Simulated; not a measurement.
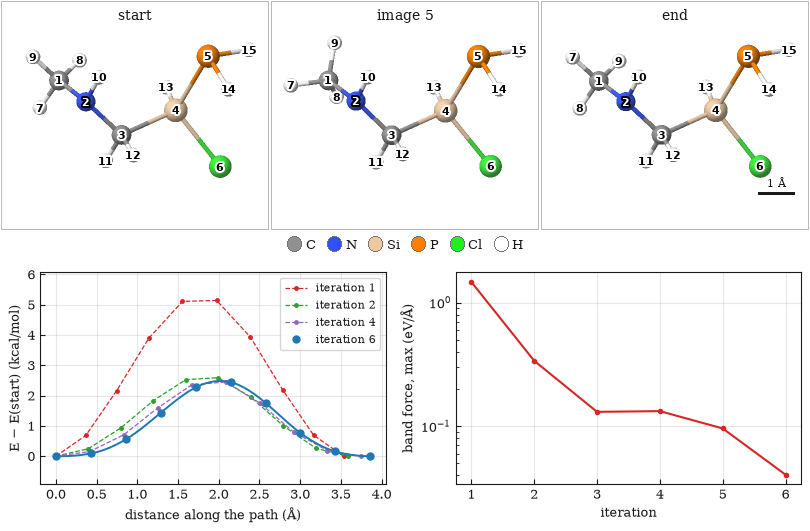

A search for the minimum-energy path of C$_{2}$H$_{9}$ClNPSi by the nudged elastic band. Images are numbered from 0 (start) to 9 (end). The plot follows the band through its iterations. The picture is a ball-and-stick view, seen at a tilt.

Method: RKS BHLYP/def2-SVP.

Input
```yaml
crystal:
  periodic: [false, false, false]
  atoms:
    - { symbol: C, position_ang: [0.184437, -2.077318, -0.795883] }
    - { symbol: "N", position_ang: [1.062558, -1.080577, -0.239416] }
    - { symbol: C, position_ang: [0.831232, 0.283965, -0.661985] }
    - { symbol: Si, position_ang: [-0.716234, 1.151599, 0.011125] }
    - { symbol: P, position_ang: [-0.67012, 1.064759, 2.268259] }
    - { symbol: Cl, position_ang: [-0.707934, 3.097675, -0.731943] }
    - { symbol: H, position_ang: [0.295376, -2.100897, -1.885024] }
    - { symbol: H, position_ang: [-0.887313, -1.933219, -0.580787] }
    - { symbol: H, position_ang: [0.46709, -3.063892, -0.420997] }
    - { symbol: H, position_ang: [1.110195, -1.155112, 0.76525] }
    - { symbol: H, position_ang: [0.797783, 0.320946, -1.757499] }
    - { symbol: H, position_ang: [1.69103, 0.906365, -0.384537] }
    - { symbol: H, position_ang: [-1.984616, 0.530849, -0.424819] }
    - { symbol: H, position_ang: [0.293374, 2.093371, 2.410517] }
    - { symbol: H, position_ang: [-1.788759, 1.910686, 2.45714] }
basis:
  gaussian: { orbitals: def2-SVP }
hamiltonian:
  xc: { name: BHLYP }
neb:
  order_check: false
  images: 8
  f_tol: 0.05
  max_iterations: 26
  initial_path: idpp
  climbing: false
  final_atoms:
    - { symbol: C, position_ang: [0.20566765, -2.06143398, -0.84053992] }
    - { symbol: "N", position_ang: [1.0785348, -1.04343172, -0.31481375] }
    - { symbol: C, position_ang: [0.78072049, 0.31869642, -0.7029506] }
    - { symbol: Si, position_ang: [-0.75088645, 1.12397017, 0.0745843] }
    - { symbol: P, position_ang: [-0.55585252, 1.02900569, 2.32328193] }
    - { symbol: Cl, position_ang: [-0.86889347, 3.07143788, -0.6540106] }
    - { symbol: H, position_ang: [0.54242223, -3.04339532, -0.49971607] }
    - { symbol: H, position_ang: [0.25761591, -2.06343876, -1.9342022] }
    - { symbol: H, position_ang: [-0.85675494, -1.95886537, -0.5649214] }
    - { symbol: H, position_ang: [1.18080871, -1.13036594, 0.68468755] }
    - { symbol: H, position_ang: [0.6806375, 0.36834451, -1.79385525] }
    - { symbol: H, position_ang: [1.63630292, 0.96396433, -0.46826529] }
    - { symbol: H, position_ang: [-2.01879353, 0.45372059, -0.28240094] }
    - { symbol: H, position_ang: [0.36564758, 2.10088973, 2.41389409] }
    - { symbol: H, position_ang: [-1.69907788, 1.82010177, 2.58862914] }
```

Launched with:
```bash
dft run input.yaml --threads 2 --pin off --max-ram 3072MiB --backend cpu --events-out ev --progress --plain --runs-dir out
```

Question: How did the profile develop, and is the result final?

Answer: The run is converged, with reservations. The band converged in 6 iterations. The largest component of the band force went from 1.5 to 0.04 eV/Å. No image climbed, so unless symmetry puts the highest image on the saddle point, the true maximum along this path can be higher. The first iteration put the highest image at 5.14 kcal/mol. The two ends have the same energy, and the highest point, image 5, lies 2.44 kcal/mol above the start.

The BHLYP/def2-SVP path search behind this (15 atoms in its input) took 4.6 min (wall time) on 2 threads of Intel Xeon Platinum 8488C (Sapphire Rapids), with a peak memory of 0.42 GiB. The host was shared, so the time is rough. The program was a development build.
